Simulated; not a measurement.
# CH3BClFO: what the fields show

```xyz
8

O     0.2961    1.2512    1.1521
B     0.3489   -0.0063    0.6673
Cl    1.1294   -1.2205    1.6545
C    -0.2691   -0.3741   -0.7399
F    -0.1370   -1.7009   -1.0880
H    -0.1422    1.8829    0.5752
H     0.2051    0.2333   -1.5237
H    -1.3390   -0.1226   -0.7533
```

Geometry: PBE0-D4/def2-TZVP.

Method: RKS PBE0-D4/def2-TZVPP.

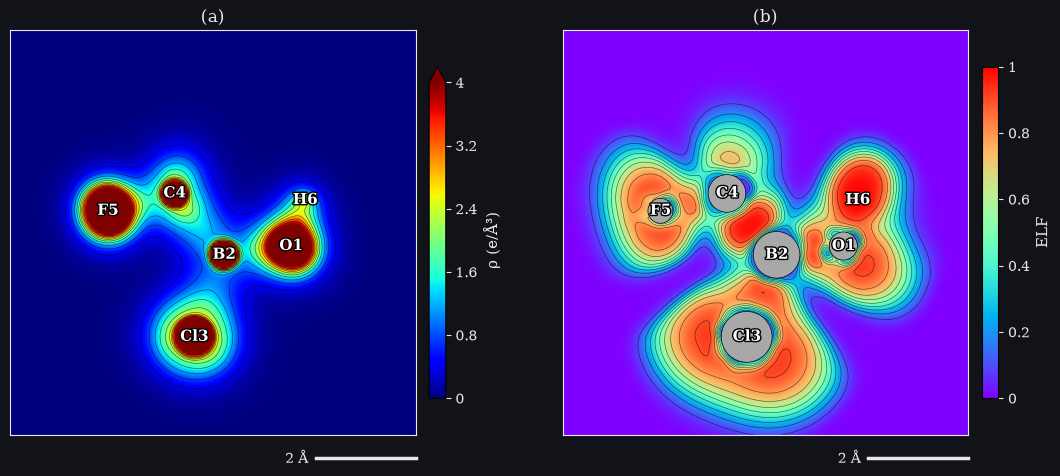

Figure 1. (a) electron density; (b) electron localisation function on the plane of atoms O1, B2 and C4. Grey discs cover the atomic cores in the ELF map.

### Read the bonding off the picture.

- The plane passes through O, B, Cl, C, F and H nuclei.
- B–O (1.35 Å): ρ is about 2.2 e/Å³ halfway; the ELF peaks at about 0.90 between the atoms, as expected for a polar covalent bond.
- C–F (1.38 Å): ρ at the midpoint is about 2.1 e/Å³, with its minimum of 1.6 e/Å³ about 0.5 Å from C; the ELF peaks at about 0.85 between the atoms, as expected for a polar covalent bond.
- C–B (1.58 Å): ρ is about 1.5 e/Å³ halfway; the ELF peaks at about 1 between the atoms, as expected for localised, covalent bonding.
- B–Cl (1.75 Å): ρ is about 1.4 e/Å³ halfway; the ELF peaks at about 0.90 between the atoms: a polar covalent bond.
- O–H (0.96 Å): ρ is about 3.8 e/Å³ halfway; the ELF climbs to about 1 towards the hydrogen, as it does in any bond to H; an ordinary covalent bond to hydrogen.
- The ELF also peaks beside Cl3, O1 and F5, away from the bonds: lone-pair regions.

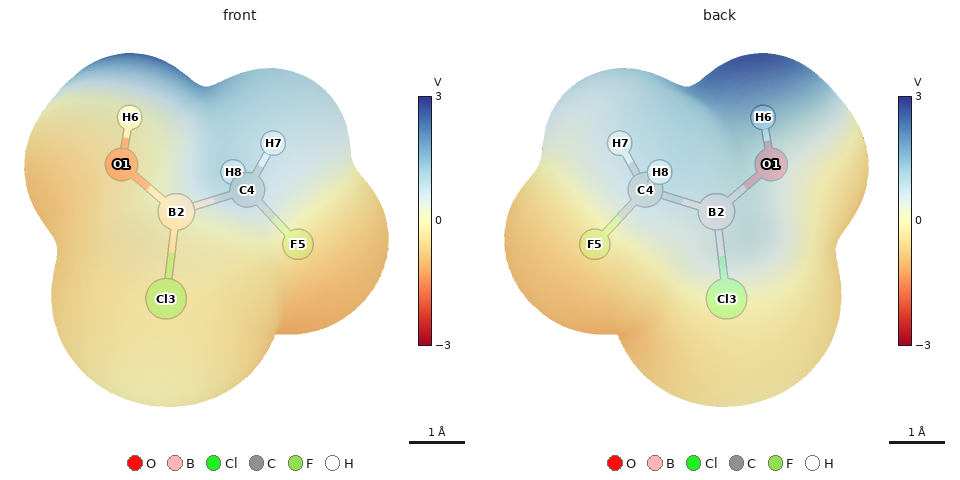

Figure 2. The molecular electrostatic potential painted on the density surface at 0.001 e/bohr³, seen from the front and from behind; the colour scale runs from red (negative) to blue (positive).

### Describe the electrostatic potential map.

The most negative region (about −1.1 V) lies over Cl3 and F5, the most positive (about +2.7 V) over H6.

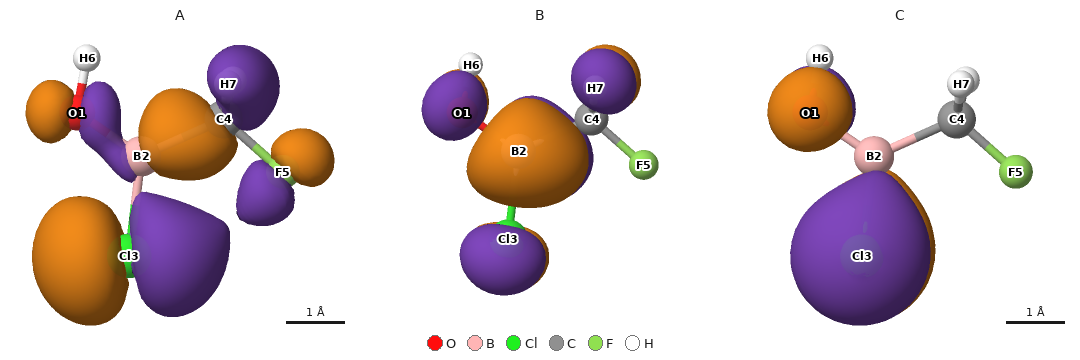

Figure 3. Three frontier orbitals at ±0.1 Å⁻³ᐟ² (orange and purple are the two phases), in no order.

### Which picture is the HOMO−1, the HOMO and the LUMO?

C is the HOMO−1 (−9.42 eV). Its weight (Hirshfeld) is mainly on Cl3 (about 80 %) and O1 (about 15 %); largely a lone pair of Cl3. A is the HOMO (−8.86 eV). It lies mainly on Cl3 (about 55 %), C4 (about 15 %), B2 (about 10 %) and F5 (about 10 %). B is the LUMO (−0.22 eV). By Hirshfeld shares it lies mainly on B2 (about 45 %), Cl3 (about 20 %), O1 (about 15 %) and C4 (about 10 %).

### What is the HOMO–LUMO gap?

8.64 eV between the orbital energies.

Cost: the PBE0-D4/def2-TZVPP single point behind this (8 atoms in its input) took 3 s (wall time) on 2 threads of Arm Neoverse V2. Launch command: `dft run in.yaml --threads 2 --pin off --events-out ev --progress --plain --max-ram 4352MiB`. The host was shared, and the program was a development build.
